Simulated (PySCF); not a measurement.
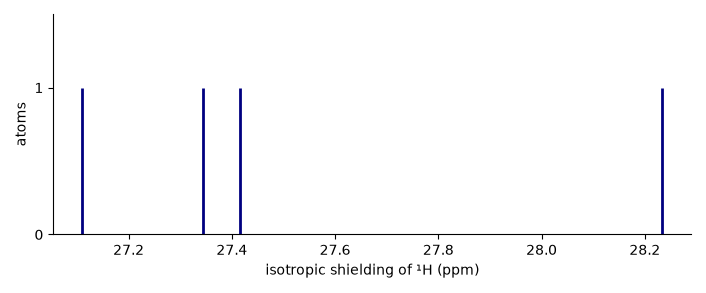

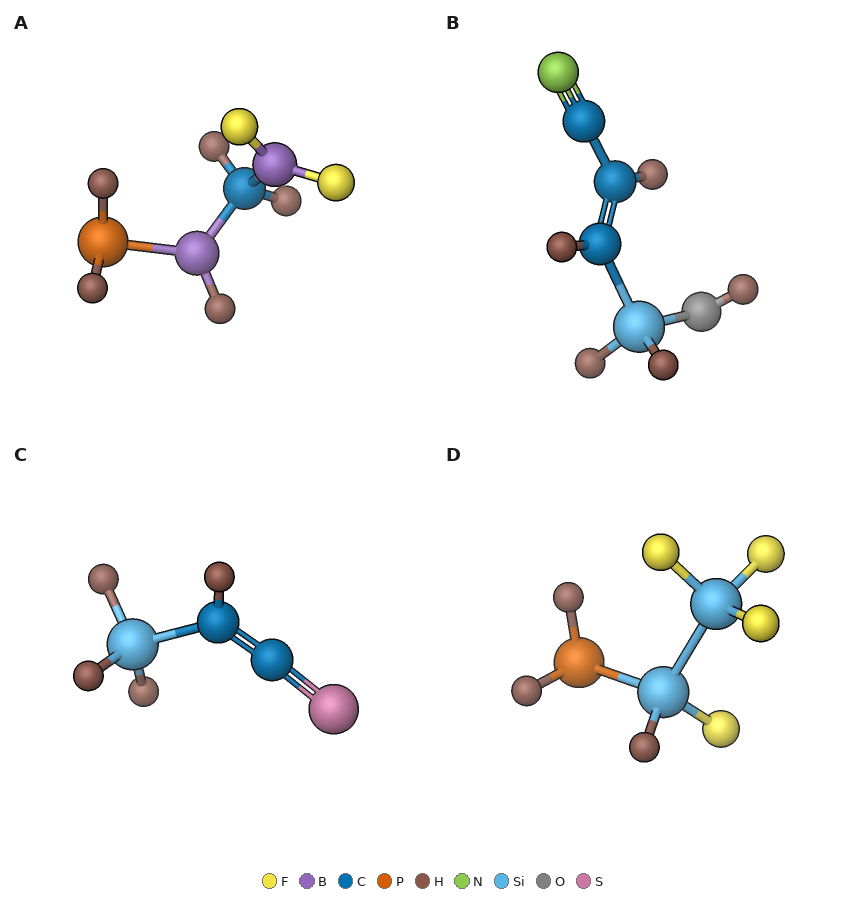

The sticks are computed shieldings of one of the molecules, for one fixed geometry (GFN2-xTB) with near-equal lines merged to their mean. Low shielding means a high chemical shift. Method: GIAO PBE0/pcSseg-1 NMR shielding, non-relativistic, gas phase (PySCF 2.14.0).

### Which molecule gives this pattern?

C, `[SiH3]C=C=S`. Its 4 H atoms give lines at 27.11, 27.34, 27.42, 28.23 ppm.

The geometry is semi-empirical. Around B, P, Si such bond lengths and angles can be off by a tenth of an ångström or more and by several degrees, and values that hang on the shape move with them.

Run times: 4 timed runs behind this (PBE0/pcSseg-1 NMR shielding; inputs of 8 to 11 atoms) took 13 to 42 s of wall time each, on one thread of Intel Xeon at 2.5 GHz or Intel Xeon at 2.7 GHz. The hosts were shared, so the times are rough.
